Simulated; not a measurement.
# BHLYP/6-31G (density fitting with def2-universal-jkfit, accuracy low, xc a 0.6) run of C3H4O2 (SMILES O=CC=CO)

What is the energy difference between two shapes of C3H4O2 at BHLYP/6-31G (density fitting with def2-universal-jkfit, accuracy low, xc a 0.6)? 

The calculation is run with an electronic-structure code.

## (1) The system as given

C3H4O2: 9 atoms, total charge 0, spin state singlet. As SMILES, `O=CC=CO`. The shape is that of a PBE0-D4/def2-TZVP optimisation.

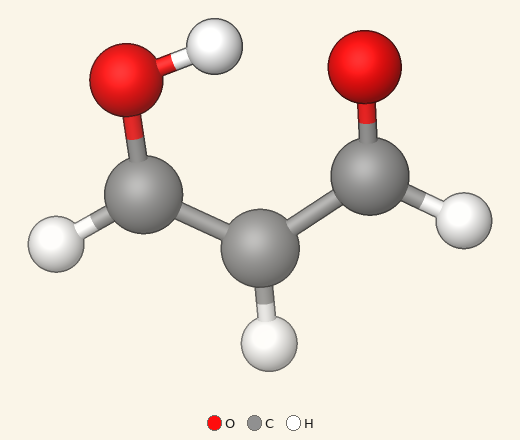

Viewed from a chosen angle; oxygen red, carbon grey, hydrogen white.

## (2) A single-point energy at BHLYP/6-31G (density fitting with def2-universal-jkfit, accuracy low, xc a 0.6)

input.yaml reads:

```yaml
crystal:
  periodic: [false, false, false]
  atoms:
    - {symbol: O, position_ang: [-0.705100, 1.593700, 0.176500]}
    - {symbol: C, position_ang: [0.445800, 1.145900, 0.180700]}
    - {symbol: C, position_ang: [0.748800, -0.238600, 0.008600]}
    - {symbol: C, position_ang: [-0.279100, -1.113300, -0.170200]}
    - {symbol: O, position_ang: [-1.534500, -0.755100, -0.193000]}
    - {symbol: H, position_ang: [1.287900, 1.843400, 0.323800]}
    - {symbol: H, position_ang: [1.771200, -0.587100, 0.019200]}
    - {symbol: H, position_ang: [-0.119600, -2.180300, -0.307200]}
    - {symbol: H, position_ang: [-1.526800, 0.245100, -0.055400]}
basis:
  gaussian: {orbitals: 6-31G.json, fitting: {mean_field: def2-universal-jkfit}}
hamiltonian: {xc: {name: BHLYP, parameters: {a: 0.6}}}
accuracy: low
```

The basis set 6-31G is read from a file made from the Basis Set Exchange's data (not shown).

Started as:

```sh
$ dft run input.yaml --threads 1 --pin off --max-ram 2610MiB --events-out events.jsonl --progress --plain --runs-dir runs
```

Log:

```text
Warning: RAYON_NUM_THREADS=1 ignored (pool sized by the plan → 1); use --threads N
Functional definition: BHLYP
  name "BHLYP"
  parameter a = 0.5
  exchange = (1 - a)*b88_x + a*exact_x
  correlation = lyp_c
  with a = 0.6 from the input
451 factors; integrals over basis functions are off by at most 3.9e-2 eV
mean field evaluation 1: about -7258.5726 eV, gradient 4.2e1 eV
mean field evaluation 2: about -7258.2949 eV, gradient 4.7e1 eV
mean field evaluation 4: about -7262.1393 eV, gradient 2.3e0 eV
mean field evaluation 8: about -7262.1501 eV, gradient 9.0e-2 eV
mean field -7262.15011699 eV, -266.8790943374 hartree, gradient 4.6e-5 eV, S^2 0.000000; 0 other end points of the search recorded, 0 dependent functions left out
reference -7262.15020137 eV, -266.8790974382 hartree; 19, 19 occupied and 34, 34 virtual orbitals, 451 factors
Total energy: -7262.15020137 eV, -266.8790974382 hartree
```

Wall time 1.3 s (1 thread of Arm Neoverse V1, shared host).

## (3) The distorted shape at the same level

input.yaml reads:

```yaml
crystal:
  periodic: [false, false, false]
  atoms:
    - {symbol: O, position_ang: [-0.674092, 1.585199, 0.132146]}
    - {symbol: C, position_ang: [0.388555, 1.178539, 0.286146]}
    - {symbol: C, position_ang: [0.746129, -0.287213, 0.010903]}
    - {symbol: C, position_ang: [-0.241154, -1.094255, -0.134407]}
    - {symbol: O, position_ang: [-1.534733, -0.726103, -0.181548]}
    - {symbol: H, position_ang: [1.351773, 1.840349, 0.202987]}
    - {symbol: H, position_ang: [1.785432, -0.583910, -0.158976]}
    - {symbol: H, position_ang: [-0.055302, -2.227794, -0.346643]}
    - {symbol: H, position_ang: [-1.490412, 0.290124, -0.105621]}
basis:
  gaussian: {orbitals: 6-31G.json, fitting: {mean_field: def2-universal-jkfit}}
hamiltonian: {xc: {name: BHLYP, parameters: {a: 0.6}}}
accuracy: low
```

The basis set 6-31G is read from a file made from the Basis Set Exchange's data (not shown).

Started as:

```sh
$ dft run input.yaml --threads 1 --pin off --max-ram 2610MiB --events-out events.jsonl --progress --plain --runs-dir runs
```

Log:

```text
Warning: RAYON_NUM_THREADS=1 ignored (pool sized by the plan → 1); use --threads N
Functional definition: BHLYP
  name "BHLYP"
  parameter a = 0.5
  exchange = (1 - a)*b88_x + a*exact_x
  correlation = lyp_c
  with a = 0.6 from the input
451 factors; integrals over basis functions are off by at most 5.4e-2 eV
mean field evaluation 1: about -7257.2487 eV, gradient 4.2e1 eV
mean field evaluation 2: about -7257.6247 eV, gradient 4.3e1 eV
mean field evaluation 4: about -7260.8451 eV, gradient 2.1e0 eV
mean field evaluation 8: about -7260.8571 eV, gradient 7.7e-2 eV
mean field evaluation 16: about -7260.8572 eV, gradient 3.9e-5 eV
mean field -7260.85715342 eV, -266.8315788026 hartree, gradient 3.9e-5 eV, S^2 0.000000; 0 other end points of the search recorded, 0 dependent functions left out
reference -7260.85724035 eV, -266.8315819970 hartree; 19, 19 occupied and 34, 34 virtual orbitals, 451 factors
Total energy: -7260.85724035 eV, -266.8315819970 hartree
```

Run time: 1.4 s. Hardware: 1 thread of Arm Neoverse V1, shared host.

## (4) Outcome

Level: BHLYP/6-31G (density fitting with def2-universal-jkfit, accuracy low, xc a 0.6).

| quantity | value |
| --- | --- |
| first shape: total energy | -266.87910 Eh |
| distorted shape: total energy | -266.83158 Eh |
| energy change with the atoms displaced | 1.293 eV |

In words: With the atoms displaced the energy rises by 1.29 eV (125 kJ/mol). The first shape isn't relaxed at this level, so the change isn't measured from a minimum. The accuracy setting (first shape) is loose, so the last digits carry no meaning. The accuracy setting (distorted shape) is loose, so the last digits carry no meaning.
